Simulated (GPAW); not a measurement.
# Screening of a field by H-GeGe-H chair monolayer, part 2 of 2

Aim: the dipole that a field along the normal induces in H-GeGe-H chair monolayer.

GPAW 26.7.0; GPAW, PAW setups; layer in a repeated cell with vacuum, relaxation of atoms and in-plane cell (the session's first sound run).

So far. Step 8 (In a field): The dipole is now 0.0304 e Å, against 0.0012 in the run without a field. Step 9 (Field on): The dipole is now 0.0608 e Å, against 0.0012 in the run without a field.

### Step 10. In a field

Level of this step: GPAW, PAW setups; slab in vacuum (GPAW).

Contents of run.py:

```python
import json
import numpy as np
from ase import Atoms
from gpaw import GPAW, PW
from gpaw.external import ConstantElectricField

slab = Atoms(
    ['H', 'Ge', 'Ge', 'H'],
    positions=[
        [2.03738, 1.17628, 7.00000],
        [2.03738, 1.17628, 8.56375],
        [0.00000, 2.35256, 9.29787],
        [0.00000, 2.35256, 10.86161]],
    cell=[[4.07475, -0.0, 0.0], [-2.03738, 3.52884, 0.0], [0.0, 0.0, 17.8616]],
    pbc=[True, True, False])

slab.calc = GPAW(mode=PW(500), xc='PBE', kpts={'size': (9, 9, 1), 'gamma': True},
                 occupations={'name': 'fermi-dirac', 'width': 0.05}, nbands='200%',
                 convergence={'density': 1e-05}, maxiter=200,
                 poissonsolver={'dipolelayer': 'xy'},
                 external=ConstantElectricField(0.3, [0, 0, 1]),
                 symmetry={'tolerance': 1e-3}, txt='slab.txt')
result = {}
energy = slab.get_potential_energy()
fermi = slab.calc.get_fermi_level()
v = slab.calc.get_electrostatic_potential().mean((0, 1)) - fermi
n = slab.calc.get_pseudo_density().mean((0, 1))
L = slab.cell[2, 2]
z = np.arange(len(v)) * L / len(v)
low, high = slab.positions[:, 2].min(), slab.positions[:, 2].max()
below, above = np.interp([low - 4.8, high + 4.8], z, v)
slopes = [np.interp(x, z, np.gradient(v, z)) for x in (low - 4.8, high + 4.8)]
eps = np.array([[slab.calc.get_eigenvalues(k, s) for k in range(len(slab.calc.get_ibz_k_points()))]
                for s in range(slab.calc.get_number_of_spins())]) - fermi
top, bottom = eps[eps < 0].max(), eps[eps > 0].min()
dipole = slab.get_dipole_moment()[2]
print(f'energy {energy:.4f} eV, Fermi level {fermi:.4f} eV, dipole {dipole:.5f} e A')
print(f'potential 4.8 A off the faces, from the Fermi level: lower {below:.4f} eV, upper {above:.4f} eV')
print(f'slope of the potential there: lower {slopes[0]:.5f}, upper {slopes[1]:.5f} eV/A')
print(f'nearest levels on the mesh: {top:.4f} and {bottom:.4f} eV')
print('magnetic moment', round(slab.get_magnetic_moment(), 3))
result.update(energy=energy, fermi=fermi, dipole=dipole, below=below, above=above, slopes=slopes, edges=[top, bottom],
              z=z.tolist(), v=v.tolist(), n=n.tolist(), positions=slab.positions.tolist(),
              forces=slab.get_forces(apply_constraint=False).tolist(), moments=slab.get_magnetic_moments().tolist())
json.dump(result, open('result.json', 'w'))
```

Started as:

```
OMP_NUM_THREADS=1 OPENBLAS_NUM_THREADS=1 python run.py
```

The log of the run:

```text
energy -15.3516 eV, Fermi level -2.5041 eV, dipole 0.09127 e A
potential 4.8 A off the faces, from the Fermi level: lower 5.0209 eV, upper 3.8723 eV
slope of the potential there: lower -0.00026, upper 0.00029 eV/A
nearest levels on the mesh: -0.5288 and 0.4933 eV
magnetic moment 0.0
```

It took 81 s on 1 thread of Arm Neoverse V1, shared host; peak memory 0.31 GiB.

The dipole is now 0.0913 e Å, against 0.0012 in the run without a field.

### Step 11. The series

The members are put on one axis.

This step: induced dipole against applied field (GPAW 26.7.0).

Dipole along the normal against field:

| field (V/Å) | dipole along the normal (e·Å) |
| --- | --- |
| -0.200 | -0.0608 |
| -0.100 | -0.0304 |
| -0.050 | -0.0152 |
| 0.000 | 0.00125 |
| 0.050 | 0.0152 |
| 0.100 | 0.0304 |
| 0.200 | 0.0608 |
| 0.300 | 0.0913 |

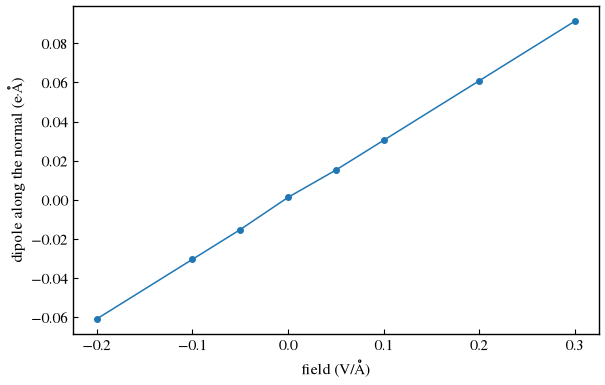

Dipole along the normal, plotted against field.

### Step 12. A changed run

One more run, with changed settings.

This step: GPAW, PAW setups; slab in vacuum (GPAW 26.7.0).

run.py, as its differences from that of step 10:

```diff
@@ -14,3 +14,3 @@
     cell=[[4.07475, -0.0, 0.0], [-2.03738, 3.52884, 0.0], [0.0, 0.0, 17.8616]],
-    pbc=[True, True, False])
+    pbc=[True, True, True])
 
@@ -18,5 +18,4 @@
                  occupations={'name': 'fermi-dirac', 'width': 0.05}, nbands='200%',
-                 convergence={'density': 1e-05}, maxiter=200,
-                 poissonsolver={'dipolelayer': 'xy'},
-                 external=ConstantElectricField(0.3, [0, 0, 1]),
+                 convergence={'density': 1e-05}, maxiter=50,
+                 external=ConstantElectricField(0.1, [0, 0, 1]),
                  symmetry={'tolerance': 1e-3}, txt='slab.txt')
```

The log of the run:

```text
energy -15.3398 eV, Fermi level -2.4999 eV, dipole 0.03870 e A
potential 4.8 A off the faces, from the Fermi level: lower 4.5010 eV, upper 4.3810 eV
slope of the potential there: lower 0.02699, upper 0.02754 eV/A
nearest levels on the mesh: -0.5294 and 0.4939 eV
magnetic moment 0.0
```

The job ended after 81 s (1 thread; peak memory 0.3 GiB).

The run finished. A setting was moved off its sound value on purpose, so it serves as a test and not as the result.

The fault put into the input: a field without a dipole layer in a repeating cell (field = 0.1, dipole = false and pbc_z = true).

Side by side:

| quantity | this run | sound run | difference |
| --- | --- | --- | --- |
| dipole along the normal (e·Å) | 0.038703 | 0.0012489 | 0.0375 |

The two runs differ clearly in the dipole along the normal: 0.0387 e·Å against 0.00125 e·Å.

### Step 13. Results

| Quantity | Value |
| --- | --- |
| work function, both faces (Fermi level placed in the gap by the smearing) | 4.44 eV |
| ionisation energy from the upper face (highest filled level on the mesh) | 4.97 eV |
| electron affinity from the upper face (lowest empty Kohn-Sham level on the mesh) | 3.94 eV |
| dipole along the normal | 0.0012 e Å, near the numerical noise |
| induced dipole per field | 0.304 e Å per V/Å |
| out-of-plane polarisability per area, α/(ε0 A) | 3.83 Å |

What this shows: The field induces 0.304 e Å per V/Å, a polarisable thickness α/(ε0 A) of 3.83 Å beside 3.86 Å between the outermost nuclei. A perfect conductor would give the distance between its two image planes; a dielectric of thickness t gives t(1 - 1/ε). The levels nearest the Fermi level on the mesh lie 1.02 eV apart, so the slab is gapped there: the smearing puts the Fermi level inside the gap, and from either face the ionisation energy is the work function plus 0.53 eV. Both are Kohn-Sham levels on the mesh, and semilocal gaps are too small, so the affinity tends to come out too large and the ionisation energy too small. The induced dipole is linear in the field over this range. The small printed dipole stands for a step of -16 meV from the lower to the upper face, and the probes find -1.8 meV; values this small are near the numerical noise of both. The layer's cell and atoms come from the relaxation; spin-orbit coupling and temperature are left out.

[Logs are printed without paths, hosts, clocks, repeated set-up lines and the standing remarks that a program may print on its own settings, such as how far it seeks lower states.]

[Hosts, paths, dates, database ids (printed as entryN), source tags and the programs' standing remarks are cut or masked in the printed files.]
